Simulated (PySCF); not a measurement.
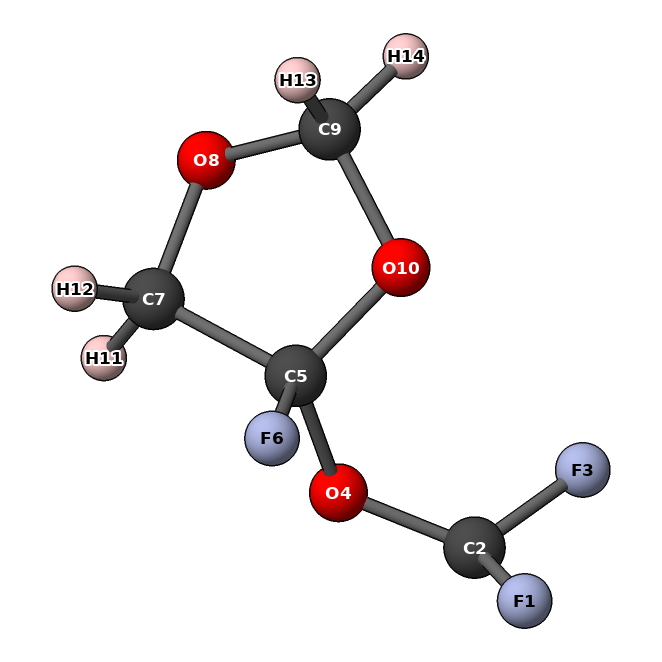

The questions are on Mulliken spin populations. The species is neutral and a spin doublet. The computed structure is the end point of a GFN2-xTB optimisation. No frequency run is at hand to confirm it as a minimum. Properties computed with UKS B3LYP, pcH-1 on C F H O, non-relativistic (PySCF 2.14.0).

List the Mulliken spin populations.

| atom | value (e) |
| --- | --- |
| F1 | 0.06 |
| C2 | 0.83 |
| F3 | 0.06 |
| O4 | −0.01 |
| C5 | 0.05 |
| F6 | 0.00 |
| C7 | 0.00 |
| O8 | 0.00 |
| C9 | 0.00 |
| O10 | 0.00 |
| H11 | 0.00 |
| H12 | 0.00 |
| H13 | 0.00 |
| H14 | 0.00 |

Mulliken values depend strongly on the basis set.

The PySCF run behind this (14 atoms in its input) took 2.9 min on one thread of AMD EPYC, with a peak memory of 1 GiB. The host was shared with other jobs.
